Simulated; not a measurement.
# States layer by layer in N/Cu(100)

The density of states of N/Cu(100), projected onto the atoms of each layer (PBE, 6 × 6 k-points in the plane). Symbols along the top name the layers, the dashed line is the Fermi level. The brightest or darkest 1 % of values share one colour.

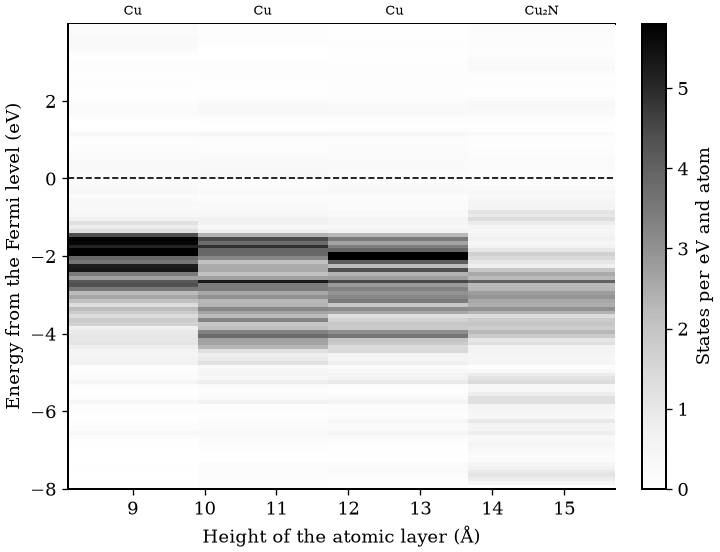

The filled Cu₂N states in this window gather around −3.0 eV: 43 % of them lie within 0.75 eV of it. Within 1 eV of the Fermi level the Cu₂N layer at 14.7 Å has the most states, 0.34 per eV and atom, and the Cu layers at 10.8 and 12.6 Å the fewest, 0.24. There is one N atom to 13.0 Å² of surface. N sits on the upper face alone, in hollows; whether it would rather sit elsewhere isn't told here. The lower face is bare.

Values given without a source come from calculations.

Cost of the run (relaxation of atoms and DOS, PBE, Cu8N, 18 atoms, k-mesh 6×6×1, cutoff 420 eV): 5.7 min of wall time on 4 threads of Arm Neoverse V1, shared host.
